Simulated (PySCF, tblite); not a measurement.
**C₄HBrClF₃O: geometry, infrared bands and NMR shifts**

What infrared bands and NMR shifts should C₄HBrClF₃O (`O=C(Br)/C(=C/Cl)C(F)(F)F`) show?

The runs use tblite 0.8.0 and PySCF 2.14.0, with density-fitted response routines of our own; the level of theory stands in each step. All values are computed, except where a source is named. Atoms are numbered from 0 throughout.

## Step 1: The starting structure

11 atoms, charge 0, multiplicity 1; geometry from: force field or distance geometry start.

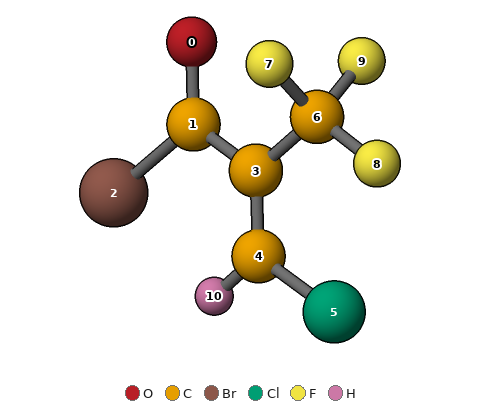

As it starts; oxygen red, carbon amber, bromine brown, chlorine teal, fluorine yellow, hydrogen pink, atoms numbered.

## Step 2: Geometry optimisation with GFN2-xTB

What the job is given:

```
{"job": {"kind": "relax", "xc": "GFN2-xTB", "basis": "xTB"}, "charge": 0, "multiplicity": 1}
O      1.269100    -1.986300     0.201700
C      1.343700    -0.729400     0.132200
Br     3.028300     0.159200     0.218600
C      0.142900     0.094600     0.001700
C      0.183800     1.405500    -0.050200
Cl    -1.262900     2.396300    -0.218200
C     -1.162700    -0.605600    -0.051200
F     -1.334700    -1.328400     1.112500
F     -2.226100     0.207800    -0.264500
F     -1.111800    -1.538200    -1.090600
H      1.135800     1.927100    -0.017900
```

The run is started by

```bash
> OMP_NUM_THREADS=1 python probes_run.py task.json out
```

One launch serves the whole session: the jobs run in the order shown.

The log of the run:

```text
step      E/eV     max force
  0    -977.23999    5.264
  1    -977.52254    6.895
  2    -977.80328    1.072
  3    -977.86392    0.786
  4    -977.91362    0.520
  5    -977.93039    0.467
  6    -977.95397    0.259
  7    -977.96080    0.174
  8    -977.96358    0.162
  9    -977.96608    0.160
 10    -977.96820    0.133
 11    -977.96958    0.101
 12    -977.97050    0.076
 13    -977.97120    0.069
 14    -977.97163    0.048
 15    -977.97177    0.024
 16    -977.97182    0.015
 17    -977.97186    0.019
 18    -977.97189    0.016
 19    -977.97190    0.010
```

Relaxation path:

```
step  energy from step 0 (eV)  largest force (eV/Å)
   0                   0.0000                5.2644
   1                  -0.2826                6.8952
   2                  -0.5633                1.0722
   3                  -0.6239                0.7857
   4                  -0.6736                0.5196
   5                  -0.6904                0.4668
   6                  -0.7140                0.2587
   7                  -0.7208                0.1736
   8                  -0.7236                0.1623
   9                  -0.7261                0.1600
  10                  -0.7282                0.1329
  11                  -0.7296                0.1007
  12                  -0.7305                0.0765
  13                  -0.7312                0.0686
  14                  -0.7316                0.0478
  15                  -0.7318                0.0238
  16                  -0.7318                0.0146
  17                  -0.7319                0.0191
  18                  -0.7319                0.0156
  19                  -0.7319                0.0100
```

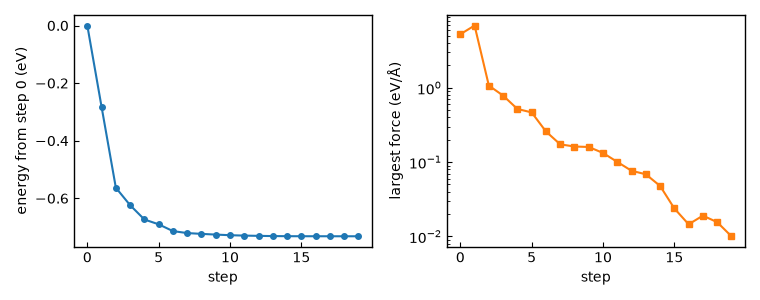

Energy and largest force along the relaxation.

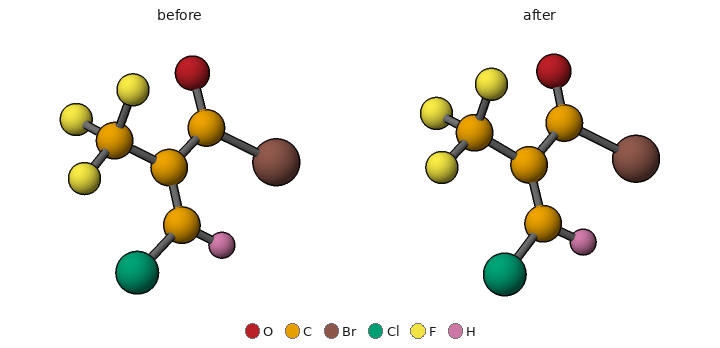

The geometry before (left) and after (right).

Distances of close pairs at the start and the end, largest changes first:

```
  bond  before (Å)  after (Å)  change (Å)
C4–Cl5       1.761      1.679      -0.083
 O0–C1       1.261      1.182      -0.079
 C6–F9       1.397      1.337      -0.060
C1–Br2       1.907      1.956      +0.050
 C6–F7       1.381      1.339      -0.042
 C3–C6       1.482      1.520      +0.038
 C3–C4       1.313      1.345      +0.032
 C6–F8       1.356      1.334      -0.021
```

The next job starts from the end point, and lists it.

## Step 3: Vibrational analysis with GFN2-xTB

What the job is given:

```
{"job": {"kind": "ir", "xc": "GFN2-xTB", "basis": "xTB"}, "charge": 0, "multiplicity": 1}
O      1.284290    -1.931316     0.204729
C      1.282443    -0.751766     0.134095
Br     3.003558     0.174395     0.213328
C      0.116485     0.128263    -0.007240
C      0.184171     1.470465    -0.062504
Cl    -1.100594     2.541703    -0.204581
C     -1.166144    -0.686160    -0.061578
F     -1.354077    -1.364780     1.076754
F     -2.265030     0.047019    -0.249360
F     -1.134774    -1.577152    -1.058032
H      1.155097     1.951999    -0.011574
```

The log of the run:

```text
mode    cm-1     km/mol
  1       9.5      0.46
  2      43.7      0.57
  3     131.9      0.84
  4     144.5      3.79
  5     156.4      1.12
  6     206.0      2.05
  7     217.7      0.18
  8     285.0      0.84
  9     342.8      4.39
 10     405.2      3.15
 11     424.0      9.02
 12     479.8      7.19
 13     518.6      0.60
 14     537.1     46.54
 15     663.6     18.44
 16     681.6    114.60
 17     737.7     26.41
 18     830.4      2.34
 19     888.0     44.33
 20    1065.8    277.89
 21    1069.6     32.32
 22    1079.7    196.17
 23    1159.5    308.85
 24    1265.6    100.74
 25    1594.0    302.16
 26    1816.8    489.55
 27    3014.6      4.20
```

Which atoms move in the most intense modes:

```
cm⁻¹  km/mol                               atoms
 537    46.5  F8 19 %, C3 18 %, C4 17 %, F9 11 %
 682   114.6           C1 35 %, C4 23 %, C3 11 %
1066   277.9                    C6 71 %, F7 17 %
1080   196.2                    C6 70 %, F9 14 %
1160   308.9          C6 40 %, H10 28 %, C3 21 %
1266   100.7          H10 62 %, C3 19 %, C6 12 %
1594   302.2                    C3 59 %, C4 39 %
1817   489.6                    C1 59 %, O0 40 %
```

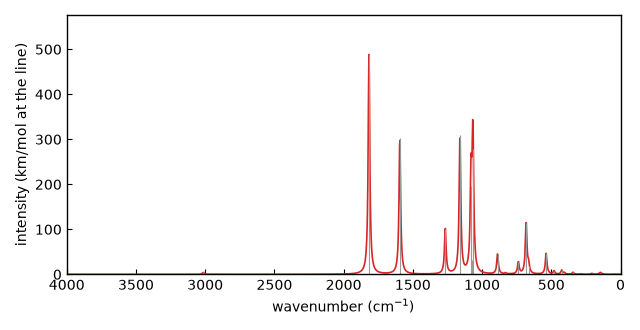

The infrared spectrum from these modes, unscaled. Lines are broadened to a width of 14 cm⁻¹ (Lorentzian).

## Step 4: NMR shieldings: PBE0/pcSseg-1

Same as in step 3 but for these lines:

```diff
@@ -1,2 +1,2 @@
-{"job": {"kind": "ir", "xc": "GFN2-xTB", "basis": "xTB"}, "charge": 0, "multiplicity": 1}
+{"job": {"kind": "nmr", "xc": "PBE0", "basis": "pcSseg-1"}, "charge": 0, "multiplicity": 1}
 O      1.284290    -1.931316     0.204729
```

With the program's defaults for keys left out, this is: GIAO PBE0/pcSseg-1 NMR shielding, non-relativistic, gas phase.

The log of the run:

```text
coarse grid: 57920 points
cycle   1  E = -3560.5190328450  dE =  7.369e-01  |g| = 1.368e+00  |ddm| = 3.635e+00
cycle   2  E = -3559.6016799136  dE =  9.174e-01  |g| = 2.538e+00  |ddm| = 3.092e+00
cycle   3  E = -3560.7399230900  dE = -1.138e+00  |g| = 5.157e-01  |ddm| = 2.663e+00
cycle   4  E = -3560.7852907596  dE = -4.537e-02  |g| = 2.013e-01  |ddm| = 6.103e-01
cycle   5  E = -3560.7917675206  dE = -6.477e-03  |g| = 5.539e-02  |ddm| = 1.878e-01
cycle   6  E = -3560.7922113920  dE = -4.439e-04  |g| = 2.405e-02  |ddm| = 6.698e-02
cycle   7  E = -3560.7923580853  dE = -1.467e-04  |g| = 4.951e-03  |ddm| = 2.549e-02
cycle   8  E = -3560.7923624910  dE = -4.406e-06  |g| = 1.558e-03  |ddm| = 4.739e-03
final grid: 121048 points
cycle   9  E = -3560.7922700628  dE =  9.851e-07  |g| = 2.645e-03  |ddm| = 4.691e-03
cycle  10  E = -3560.7922654716  dE =  4.591e-06  |g| = 5.299e-03  |ddm| = 8.083e-03
cycle  11  E = -3560.7922716020  dE = -6.130e-06  |g| = 6.441e-04  |ddm| = 5.467e-03
cycle  12  E = -3560.7922716853  dE = -8.334e-08  |g| = 6.144e-05  |ddm| = 5.573e-04
cycle  13  E = -3560.7922716861  dE = -7.185e-10  |g| = 1.738e-05  |ddm| = 5.634e-05
converged SCF energy = -3560.7922716861

GIAO shielding tensors (ppm)
atom      isotropic    diamagn.    paramagn.     s11        s22        s33       span
  0 O     -294.266     395.835    -690.101   -771.891   -340.090    229.183   1001.074
  1 C       12.602     240.560    -227.959    -80.589     44.233     74.162    154.751
  2 Br    1691.537    3123.344   -1431.807    782.324   1453.751   2838.535   2056.211
  3 C       51.023     265.588    -214.565    -36.427     63.589    125.906    162.333
  4 C       17.273     246.876    -229.603    -77.195     -3.378    132.391    209.586
  5 Cl     656.267    1145.389    -489.122    417.882    685.247    865.672    447.791
  6 C       56.251     235.112    -178.861     47.187     56.335     65.231     18.043
  7 F      237.525     472.064    -234.538    165.988    224.666    321.922    155.934
  8 F      259.013     471.414    -212.401    187.514    262.428    327.097    139.583
  9 F      239.146     471.864    -232.718    167.517    227.995    321.925    154.408
 10 H       23.009      27.888      -4.879     16.558     20.299     32.171     15.613
```

It took 1.7 min on 1 thread, shared host.

The references, computed at this level on geometries of the same kind, shield at (ppm): ¹H TMS 31.72, ¹³C TMS 186.9, ¹⁹F CFCl3 170.9, ¹⁷O H2O 336.1, ³⁵Cl HCl 950, ⁷⁹Br HBr 2622. Their shielding less the atom's gives the shift. The references are single molecules in the gas phase, so shifts against H2O, NH3, PH3, H3PO4 or CFCl3 are not on the usual liquid scales and can be off by tens of ppm. Atoms listed in one row are averaged.

```
     atoms                               environment  σ (ppm)  δ (ppm)  δ scaled to CDCl3
        C1                           carbonyl carbon     12.6    174.3              153.4
        C4                β carbon of a C=C–C=O unit     17.3    169.7              163.7
        C3                α carbon of a C=C–C=O unit     51.0    135.9              130.7
        C6                                CF3 carbon     56.3    130.7              125.6
       H10  hydrogen on a β carbon of a C=C–C=O unit    23.01     8.71               8.31
        O0                           carbonyl oxygen   -294.3    630.3                  –
       Br2                       bromine bonded to C     1692      931                  –
       Cl5                      chlorine bonded to C      656      294                  –
F7, F8, F9                   fluorine of a CF3 group    245.2    -74.3                  –
```

The scaled column applies a straight-line fit of computed shieldings to shifts measured in CDCl3, with any fitted terms for Cl, Br or S neighbours, and one for carbons that bear F (root-mean-square error 0.16 ppm for H, 1.9 ppm for C).

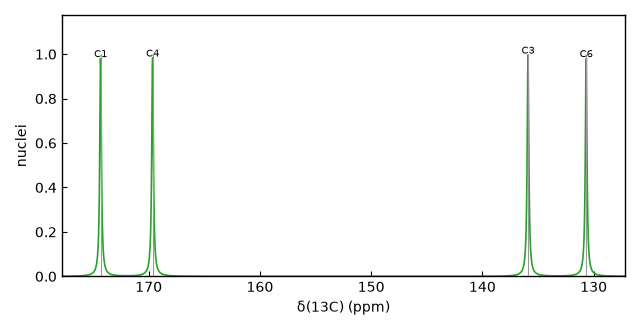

¹³C lines at the computed shifts, without couplings. Lines are broadened to a width of 0.17 ppm (Lorentzian).

Charges from the same density, by scheme (e):

```
     atoms  Mulliken    IAO  Hirshfeld  ESP fit
        O0     -0.26  -0.31      -0.17    -0.27
        C1      0.41   0.32       0.15     0.22
       Br2     -0.17  -0.07      -0.03    -0.08
        C3     -0.42  -0.14      -0.06     0.11
        C4      0.04  -0.10       0.01    -0.28
       Cl5      0.03   0.10       0.06     0.09
        C6      0.95   0.81       0.26     0.52
F7, F8, F9     -0.26  -0.27      -0.09    -0.17
```

ESP fit charges:

```
atom  value (e)
  O0      -0.27
  C1       0.22
 Br2      -0.08
  C3       0.11
  C4      -0.28
 Cl5       0.09
  C6       0.52
  F7      -0.17
  F8      -0.18
  F9      -0.17
 H10       0.20
```

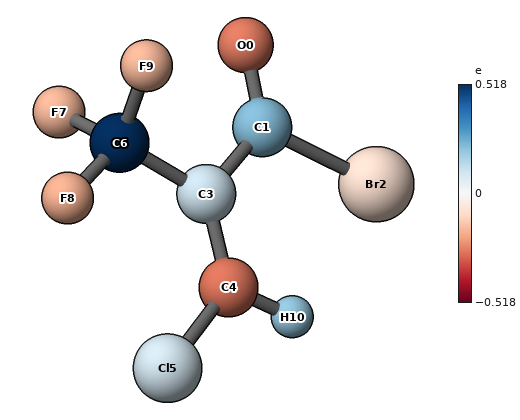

ESP fit charges, as colours on the atoms.

Mayer bond orders: O0–C1 2.07, C1–Br2 0.97, C1–C3 0.92, C3–C4 1.71, C4–Cl5 1.17, C3–C6 0.95, C6–F7 1.01, C6–F8 1.01, C6–F9 1.01.

## Step 5: Outcome

```
                                                                 quantity                           value
                                strongest single infrared mode (GFN2-xTB)           1817 cm⁻¹, 490 km/mol
                                             zero-point energy (GFN2-xTB)                   28.3 kcal/mol
                                   ¹³C shifts against TMS (PBE0/pcSseg-1)  174.3, 169.7, 135.9, 130.7 ppm
                                    ¹H shifts against TMS (PBE0/pcSseg-1)                        8.71 ppm
                                   ¹⁷O shifts against H2O (PBE0/pcSseg-1)                       630.3 ppm
                                  ⁷⁹Br shifts against HBr (PBE0/pcSseg-1)                         931 ppm
                                  ³⁵Cl shifts against HCl (PBE0/pcSseg-1)                         294 ppm
¹⁹F shifts against CFCl3 (PBE0/pcSseg-1, means over atoms taken as alike)                       -74.3 ppm
```

What this shows: Relaxing lowered the energy by 0.732 eV in 19 steps; the close pair that moved most is C4–Cl5, from 1.761 to 1.679 Å. All 27 modes are real, so the xTB geometry is a minimum. The strongest single mode, at 1817 cm⁻¹, moves mainly C1 and O0. Unscaled tight-binding wavenumbers are off by several per cent, some by more. Its intensities can rank the bands wrongly. C1 stands next to heavy halogen, whose spin-orbit shielding this run leaves out, so the computed shift lies too far downfield, most of all for carbon beside Br or I. At PBE0/pcSseg-1: The largest span, 2056 ppm, is at Br2, where the paramagnetic term is -1432 ppm. Spin-orbit coupling is left out, which matters for shieldings and couplings at and beside the heavy atoms.
